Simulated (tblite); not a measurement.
**Geometry relaxation, with input and output: Si₃PH₇SOF (part 1 of 2)**

The run: geometry relaxation of Si₃PH₇SOF, multiplicity 2, SMILES [O][Si](F)(P[SiH3])S[SiH3]. Method and program: GFN2-xTB geometry optimisation, gas phase (tblite 0.8.0).

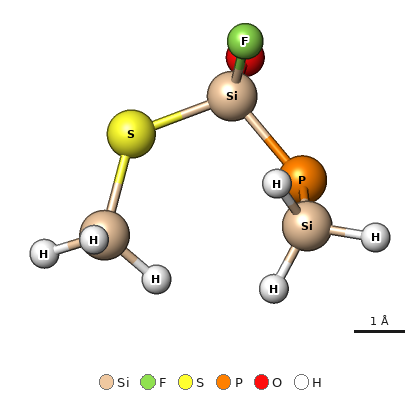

**Figure 1.** The input geometry (ball-and-stick view, seen at a tilt). Bond lengths as drawn: F–Si 1.68 Å, H–P 1.38 Å, H–Si 1.42 to 1.43 Å, O–Si 1.75 Å, P–Si 2.17 to 2.20 Å and S–Si 2.15 to 2.16 Å.

## The input
```
{"job": {"kind": "relax", "xc": "GFN2-xTB", "basis": "xTB"}, "charge": 0, "multiplicity": 2}
Si     1.984751    -0.157015     0.594656
F      2.679241    -1.667957     0.855409
S      0.292236     0.097617     1.908658
Si    -1.763307     0.184167     1.274829
P      1.291652    -0.037315    -1.489544
Si     0.072916    -1.688887    -2.187305
O      3.165632     1.107832     0.882442
H     -2.508214     1.033443     2.152997
H     -2.322026    -1.124396     1.310448
H     -1.842872     0.697052    -0.042884
H      0.934410     1.216427    -1.933800
H     -1.287901    -1.290359    -2.271644
H      0.502158    -2.081221    -3.494630
H      0.188833    -2.799025    -1.298804
```

The first line tells a small driver script what to run in tblite; the rest is the geometry in Å.

Hardware: 1 CPU thread, shared host.

Command:
```bash
OMP_NUM_THREADS=1 python <driver script> task.json out
```

## Output
```
step      E/eV     max force
  0    -635.87983    7.556
  1    -637.18933    3.243
  2    -636.92718   10.979
  3    -637.39129    1.029
  4    -637.42759    0.638
  5    -637.49442    1.105
  6    -637.52921    1.066
  7    -637.56646    0.490
  8    -637.58870    0.378
  9    -637.61569    0.786
 10    -637.63369    0.830
 11    -637.64765    0.479
 12    -637.65470    0.220
 13    -637.65898    0.254
 14    -637.66309    0.279
 15    -637.66655    0.205
 16    -637.67056    0.234
 17    -637.67613    0.364
 18    -637.68217    0.395
 19    -637.68654    0.248
 20    -637.68871    0.129
 21    -637.69007    0.134
 22    -637.69254    0.287
 23    -637.69682    0.415
 24    -637.70217    0.385
 25    -637.70595    0.186
 26    -637.70817    0.105
 27    -637.70977    0.175
 28    -637.71148    0.221
 29    -637.71376    0.211
 30    -637.71606    0.167
 31    -637.71817    0.164
 32    -637.72049    0.199
 33    -637.72351    0.214
 34    -637.72643    0.135
 35    -637.72839    0.092
 36    -637.72977    0.115
 37    -637.73138    0.167
 38    -637.73348    0.160
 39    -637.73590    0.136
 40    -637.73801    0.202
 41    -637.73970    0.117
 42    -637.74081    0.092
 43    -637.74136    0.063
 44    -637.74193    0.072
 45    -637.74278    0.114
 46    -637.74410    0.158
 47    -637.74572    0.159
 48    -637.74698    0.129
 49    -637.74770    0.086
 50    -637.74834    0.095
 51    -637.74953    0.160
 52    -637.75197    0.231
 53    -637.75677    0.332
 54    -637.76388    0.363
 55    -637.77181    0.267
 56    -637.77878    0.200
 57    -637.77815    0.268
 58    -637.78529    0.194
 59    -637.79026    0.211
 60    -637.80721    0.336
 61    -637.82495    0.349
 62    -637.84342    0.467
 63    -637.85459    0.239
 64    -637.87318    0.279
 65    -637.88868    0.353
 66    -637.90472    0.481
 67    -637.92361    0.355
 68    -637.94202    0.461
 69    -637.95125    0.366
 70    -637.96423    0.376
 71    -637.95747    1.034
 72    -637.97487    0.434
 73    -637.98136    0.281
 74    -637.98664    0.183
 75    -637.99659    0.362
 76    -638.00393    0.344
 77    -638.02243    0.333
 78    -638.03317    0.328
 79    -638.04412    0.281
 80    -638.05208    0.206
 81    -638.05850    0.256
 82    -638.06460    0.369
 83    -638.07477    0.438
 84    -638.08938    0.564
 85    -638.10551    0.257
 86    -638.11624    0.216
 87    -638.12059    0.285
 88    -638.12371    0.136
 89    -638.12809    0.134
 90    -638.13109    0.138
 91    -638.13495    0.140
 92    -638.13894    0.126
 93    -638.14304    0.190
 94    -638.14566    0.208
 95    -638.14709    0.148
 96    -638.14790    0.076
 97    -638.14870    0.070
 98    -638.14955    0.133
 99    -638.15028    0.135
100    -638.15080    0.090
101    -638.15124    0.057
102    -638.15172    0.047
103    -638.15224    0.074
104    -638.15270    0.075
105    -638.15306    0.058
106    -638.15339    0.037
107    -638.15371    0.036
108    -638.15400    0.039
109    -638.15430    0.037
110    -638.15468    0.041
111    -638.15524    0.056
112    -638.15600    0.067
113    -638.15678    0.063
114    -638.15736    0.060
115    -638.15779    0.045
116    -638.15829    0.051
117    -638.15920    0.074
118    -638.16076    0.084
119    -638.16291    0.088
120    -638.16532    0.110
121    -638.16759    0.122
122    -638.16908    0.111
123    -638.16959    0.107
124    -638.17057    0.142
125    -638.17196    0.099
126    -638.17325    0.069
127    -638.17595    0.083
128    -638.17822    0.145
129    -638.18113    0.112
130    -638.18338    0.110
131    -638.18444    0.131
132    -638.18529    0.103
133    -638.18609    0.074
134    -638.18762    0.082
135    -638.18940    0.105
136    -638.19129    0.131
137    -638.19295    0.089
138    -638.19424    0.085
139    -638.19538    0.103
140    -638.19640    0.115
141    -638.19783    0.092
142    -638.19895    0.105
143    -638.19987    0.073
144    -638.20063    0.049
145    -638.20110    0.053
146    -638.20143    0.036
147    -638.20171    0.049
148    -638.20199    0.046
149    -638.20222    0.048
150    -638.20244    0.041
151    -638.20264    0.039
152    -638.20291    0.043
153    -638.20313    0.039
154    -638.20348    0.042
155    -638.20378    0.047
156    -638.20405    0.046
157    -638.20422    0.037
158    -638.20434    0.024
159    -638.20445    0.031
160    -638.20455    0.026
161    -638.20463    0.024
162    -638.20470    0.020
163    -638.20476    0.020
164    -638.20483    0.026
165    -638.20491    0.023
166    -638.20501    0.023
167    -638.20512    0.028
168    -638.20520    0.026
169    -638.20529    0.024
170    -638.20537    0.027
171    -638.20545    0.026
172    -638.20552    0.025
173    -638.20560    0.028
174    -638.20569    0.027
175    -638.20579    0.024
176    -638.20591    0.032
177    -638.20604    0.035
178    -638.20617    0.031
179    -638.20629    0.022
180    -638.20640    0.023
181    -638.20653    0.032
182    -638.20674    0.046
183    -638.20708    0.049
184    -638.20744    0.047
185    -638.20774    0.039
186    -638.20801    0.037
187    -638.20832    0.061
188    -638.20867    0.075
189    -638.20902    0.060
190    -638.20930    0.044
191    -638.20952    0.037
192    -638.20970    0.041
193    -638.20987    0.039
194    -638.21007    0.049
195    -638.21023    0.041
196    -638.21035    0.030
197    -638.21044    0.026
198    -638.21051    0.024
199    -638.21057    0.022
200    -638.21061    0.013
201    -638.21061    0.013
202    -638.21108    0.005
```

## Trajectory as extended XYZ (Å, eV, eV/Å), 27 frames, from step=0 to step=202
```
14
Properties=species:S:1:pos:R:3:forces:R:3 step=0 energy=-635.87983
Si    1.9848   -0.1570    0.5947    6.0400   4.0730   2.0060
F     2.6792   -1.6680    0.8554   -1.1710   1.3350  -0.4720
S     0.2922    0.0976    1.9087   -0.2700  -0.0960   0.5860
Si   -1.7633    0.1842    1.2748    0.3200   0.0030   0.2690
P     1.2917   -0.0373   -1.4895    0.8060   0.1780  -0.6710
Si    0.0729   -1.6889   -2.1873   -0.2930  -0.3030  -0.2990
O     3.1656    1.1078    0.8824   -4.6860  -4.7650  -1.1010
H    -2.5082    1.0334    2.1530   -0.0020   0.3550   0.4520
H    -2.3220   -1.1244    1.3104   -0.1610  -0.8130   0.0140
H    -1.8429    0.6971   -0.0429    0.0960   0.3670  -1.0120
H     0.9344    1.2164   -1.9338   -0.1860  -0.0850   0.2720
H    -1.2879   -1.2904   -2.2716   -1.0100   0.3300  -0.0100
H     0.5022   -2.0812   -3.4946    0.3400  -0.0890  -0.6260
H     0.1888   -2.7990   -1.2988    0.1760  -0.4900   0.5930
14
Properties=species:S:1:pos:R:3:forces:R:3 step=8 energy=-637.58870
Si    2.1431   -0.0226    0.6766   -0.0780   0.0790  -0.1500
F     2.5058   -1.5982    0.7904   -0.1780   0.3310  -0.0290
S     0.2692    0.0598    1.9537   -0.0140  -0.0130  -0.1320
Si   -1.7675    0.1758    1.2476    0.1430  -0.0210   0.0070
P     1.4299   -0.0909   -1.5455   -0.1220  -0.1390  -0.0240
Si    0.0076   -1.7273   -2.2220    0.1530   0.1690   0.0740
O     3.1211    1.1046    0.9074   -0.1660  -0.1740   0.1130
H    -2.4495    1.0564    2.1967    0.1660  -0.1010  -0.1110
H    -2.3043   -1.1874    1.3033    0.0770   0.1310  -0.0740
H    -1.8020    0.7170   -0.1160    0.0730  -0.0680   0.1050
H     0.8805    1.1553   -1.8614   -0.0470  -0.3300   0.1790
H    -1.3950   -1.2538   -2.2679    0.2800  -0.1010   0.0110
H     0.5380   -2.0828   -3.5550   -0.1860   0.0430   0.2200
H     0.2105   -2.8156   -1.2469   -0.1010   0.1930  -0.1860
14
Properties=species:S:1:pos:R:3:forces:R:3 step=16 energy=-637.67056
Si    2.1015    0.0276    0.6405    0.1520  -0.0450   0.1470
F     2.4208   -1.5505    0.7723    0.0330  -0.0080  -0.0060
S     0.2875    0.0532    1.9431   -0.1050   0.0290   0.0650
Si   -1.7280    0.1657    1.2274   -0.0080   0.0040  -0.0340
P     1.4850   -0.1236   -1.5541   -0.1090  -0.0290  -0.2050
Si    0.0285   -1.7042   -2.2072   -0.0140  -0.0440  -0.0010
O     3.0873    1.1232    0.9637   -0.0740   0.0060  -0.0140
H    -2.3802    1.0467    2.1865    0.0430  -0.0310  -0.0570
H    -2.2771   -1.1878    1.2634    0.0490   0.0460  -0.0560
H    -1.7517    0.7088   -0.1310    0.0610  -0.0190   0.0290
H     0.8074    1.0568   -1.7838   -0.0900   0.0270   0.0410
H    -1.3702   -1.2452   -2.2583    0.1400   0.0350   0.0460
H     0.4942   -2.0779   -3.5481   -0.0470   0.0200   0.0660
H     0.1824   -2.8025   -1.2537   -0.0320   0.0090  -0.0210
14
Properties=species:S:1:pos:R:3:forces:R:3 step=24 energy=-637.70217
Si    2.0993    0.0123    0.6566   -0.3350  -0.1310  -0.0380
F     2.4431   -1.5567    0.7630    0.0340  -0.0940   0.0240
S     0.2823    0.0557    1.9849    0.1730  -0.0640  -0.0510
Si   -1.6914    0.1671    1.1851   -0.0720   0.0020  -0.0270
P     1.4605   -0.1049   -1.5609   -0.0420   0.0990   0.0050
Si    0.0404   -1.7181   -2.1916    0.0070  -0.0090   0.0260
O     3.0392    1.1431    0.9661    0.2670   0.2660   0.0770
H    -2.3524    1.0426    2.1446   -0.0120  -0.0590  -0.1100
H    -2.2316   -1.1922    1.1738    0.0250   0.0830  -0.0400
H    -1.6510    0.7157   -0.1719    0.0230   0.0010   0.0680
H     0.6603    1.0189   -1.7056    0.0260  -0.0560   0.0490
H    -1.3133   -1.1670   -2.1926   -0.1100   0.0070  -0.0090
H     0.4511   -2.1005   -3.5418    0.0060  -0.0070   0.0010
H     0.1508   -2.8256   -1.2488    0.0100  -0.0400   0.0260
14
Properties=species:S:1:pos:R:3:forces:R:3 step=32 energy=-637.72049
Si    2.0975    0.0237    0.6828   -0.0790  -0.0760  -0.1650
F     2.4694   -1.5419    0.7537    0.0450  -0.0850   0.0050
S     0.3077   -0.0032    1.9947    0.0190  -0.0080   0.0820
Si   -1.6406    0.1670    1.1468   -0.1220   0.0060  -0.0500
P     1.4142   -0.0816   -1.5413   -0.0230   0.0110   0.0580
Si    0.0130   -1.7230   -2.1652    0.0390   0.0160   0.0320
O     3.0536    1.1543    0.9538    0.1060   0.1540   0.0690
H    -2.3749    1.0251    2.0619    0.0450  -0.0110   0.0040
H    -2.1951   -1.1802    1.0785    0.0090  -0.0110  -0.0360
H    -1.5572    0.7490   -0.1892    0.0400   0.0360  -0.0220
H     0.5543    1.0018   -1.6155    0.0220  -0.0010   0.0130
H    -1.3313   -1.1378   -2.1509   -0.0430  -0.0960  -0.0280
H     0.4324   -2.1179   -3.5114   -0.0300   0.0350   0.0180
H     0.1446   -2.8451   -1.2378   -0.0280   0.0300   0.0220
14
Properties=species:S:1:pos:R:3:forces:R:3 step=40 energy=-637.73801
Si    2.1197    0.0294    0.6747   -0.0690  -0.0390  -0.0050
F     2.5169   -1.5325    0.7358    0.0420  -0.0100  -0.0140
S     0.3125   -0.0591    1.9903    0.0420  -0.0140   0.0030
Si   -1.6120    0.1659    1.0906    0.0180   0.0230   0.0120
P     1.3662   -0.0559   -1.5146    0.0950  -0.1770   0.0240
Si   -0.0164   -1.7228   -2.1205   -0.0280  -0.0130  -0.0050
O     3.0508    1.1758    0.9763   -0.0020   0.0280   0.0100
H    -2.3626    1.0055    2.0066    0.0090  -0.0150   0.0280
H    -2.1603   -1.1777    0.9506   -0.0210   0.0050  -0.0460
H    -1.4438    0.8095   -0.2085   -0.0410   0.0250  -0.0270
H     0.4895    1.0026   -1.5190   -0.0960   0.1560  -0.0260
H    -1.3948   -1.2178   -2.1422    0.0180  -0.0140   0.0260
H     0.4031   -2.0919   -3.4737    0.0200  -0.0050   0.0280
H     0.1185   -2.8406   -1.1857    0.0130   0.0500  -0.0080
14
Properties=species:S:1:pos:R:3:forces:R:3 step=48 energy=-637.74698
Si    2.1173    0.0178    0.6797    0.0620   0.0330  -0.0010
F     2.5716   -1.5299    0.7151   -0.0060   0.0180  -0.0020
S     0.3217   -0.1053    1.9867   -0.1080  -0.0480  -0.0520
Si   -1.5907    0.1786    1.0647    0.0300   0.0000   0.0290
P     1.3415   -0.0669   -1.5009    0.0340   0.0070   0.0170
Si   -0.0450   -1.7274   -2.1048    0.0140  -0.0030   0.0210
O     3.0193    1.1863    0.9918   -0.0300  -0.0180  -0.0310
H    -2.3343    0.9752    2.0216   -0.0050   0.0100   0.0290
H    -2.1607   -1.1471    0.8536   -0.0010  -0.0210  -0.0150
H    -1.4455    0.8592   -0.2204    0.0120   0.0440   0.0330
H     0.4941    1.0247   -1.5130   -0.0060   0.0110  -0.0290
H    -1.4385   -1.2697   -2.1208    0.0260   0.0230  -0.0060
H     0.4144   -2.0883   -3.4464   -0.0280  -0.0290   0.0050
H     0.1222   -2.8168   -1.1461    0.0060  -0.0280   0.0010
14
Properties=species:S:1:pos:R:3:forces:R:3 step=56 energy=-637.77878
Si    2.1036    0.0214    0.6916    0.1020   0.0370  -0.0480
F     2.7154   -1.4725    0.6635    0.0430   0.1450   0.0290
S     0.2731   -0.4512    1.8406    0.0150   0.0150  -0.0700
Si   -1.5799    0.2212    1.0037    0.0420  -0.0240  -0.0030
P     1.3387   -0.0655   -1.4877   -0.0440  -0.0680  -0.1240
Si   -0.0535   -1.7536   -1.9901   -0.0130  -0.0870  -0.0980
O     2.8675    1.2844    1.0110   -0.1240  -0.1090   0.0670
H    -2.2276    0.8630    2.1322   -0.0980  -0.0670  -0.0060
H    -2.1614   -1.0186    0.4833   -0.1160   0.1040   0.1260
H    -1.4338    1.1494   -0.1150    0.1140   0.0390   0.0460
H     0.4976    1.0330   -1.5745    0.0300  -0.0570   0.0520
H    -1.4439   -1.2881   -2.0383    0.0300   0.0160   0.0550
H     0.3418   -2.1929   -3.3261    0.0560   0.0040  -0.0700
H     0.1500   -2.8397   -1.0333   -0.0360   0.0530   0.0450
14
Properties=species:S:1:pos:R:3:forces:R:3 step=64 energy=-637.87318
Si    2.0679    0.0497    0.6047    0.1950   0.0510   0.1920
F     2.8766   -1.3402    0.6692    0.0450   0.0000  -0.0720
S     0.2200   -0.7212    1.5636   -0.1680   0.0850  -0.1330
Si   -1.6144    0.2811    1.0356    0.0760  -0.0350   0.0690
P     1.4197   -0.1450   -1.6026    0.1140   0.0280   0.1640
Si   -0.0069   -1.8438   -1.9991   -0.0120   0.0760   0.0080
O     2.6497    1.3526    1.1025   -0.2200  -0.0360  -0.1490
H    -2.2293    0.7162    2.2867    0.1060  -0.0310  -0.1180
H    -2.3456   -0.8343    0.4194   -0.0330   0.2300   0.0170
H    -1.3724    1.3965    0.1128    0.0200  -0.1920   0.1130
H     0.5985    0.9699   -1.6845   -0.0520  -0.0980  -0.0140
H    -1.3386   -1.2375   -1.9605   -0.1080  -0.0480  -0.0620
H     0.3197   -2.3151   -3.3507    0.0030  -0.0160   0.1360
H     0.1426   -2.8386   -0.9365    0.0330  -0.0130  -0.1520
14
Properties=species:S:1:pos:R:3:forces:R:3 step=72 energy=-637.97487
Si    2.0679    0.0526    0.6021   -0.3820   0.2000  -0.0550
F     3.0503   -1.1986    0.6583    0.2390  -0.2650   0.1080
S     0.1757   -0.9291    1.2612   -0.0580   0.0020  -0.0080
Si   -1.5688    0.3092    1.0358    0.0860   0.2760  -0.0400
P     1.4849   -0.2028   -1.6133   -0.0700  -0.0300   0.0150
Si    0.0011   -1.8633   -1.9575   -0.0730  -0.0750  -0.1680
O     2.3364    1.4286    1.1542    0.0120   0.1540   0.0230
H    -2.1332    0.5449    2.3483    0.0970   0.0250   0.1650
H    -2.4946   -0.5133    0.2708   -0.0100  -0.0730  -0.1040
H    -1.2300    1.5429    0.3271    0.0490  -0.1520   0.0680
H     0.5952    0.8529   -1.7059    0.0180   0.0760   0.0080
H    -1.3378   -1.2618   -1.9146    0.0370  -0.0290  -0.0690
H     0.2976   -2.4079   -3.2898    0.0030   0.0830   0.0830
H     0.1428   -2.8640   -0.9159    0.0530  -0.1920  -0.0260
14
Properties=species:S:1:pos:R:3:forces:R:3 step=80 energy=-638.05208
Si    1.9706    0.0989    0.5855   -0.0120  -0.0350   0.0830
F     3.0712   -1.0492    0.7892   -0.0470  -0.0360   0.0500
S     0.0792   -1.0085    1.0337    0.0190  -0.1070   0.0990
Si   -1.5655    0.3767    1.1121   -0.0110  -0.1040   0.0330
P     1.4929   -0.2953   -1.6181   -0.0110   0.0460   0.0190
Si   -0.0105   -1.9540   -1.9739    0.0670   0.0660  -0.1730
O     2.0794    1.4907    1.1584   -0.0780   0.0540  -0.0530
H    -1.9454    0.4685    2.5163    0.0370   0.0200  -0.1090
H    -2.5899   -0.2798    0.2867    0.1070   0.0760   0.1240
H    -1.0806    1.5894    0.4942   -0.0080   0.1970  -0.0230
H     0.6717    0.8135   -1.7648   -0.0320  -0.0560  -0.0500
H    -1.3209   -1.2855   -1.9925    0.0670  -0.1800   0.0750
H     0.3335   -2.4204   -3.3213   -0.0230   0.0440  -0.0710
H     0.2017   -3.0548   -1.0446   -0.0740   0.0150  -0.0050
```

Run time: the GFN2-xTB geometry optimisation behind this (14 atoms in its input) took 13 s on one thread of Arm Neoverse V1. The machine was shared with other jobs, which can slow a run.
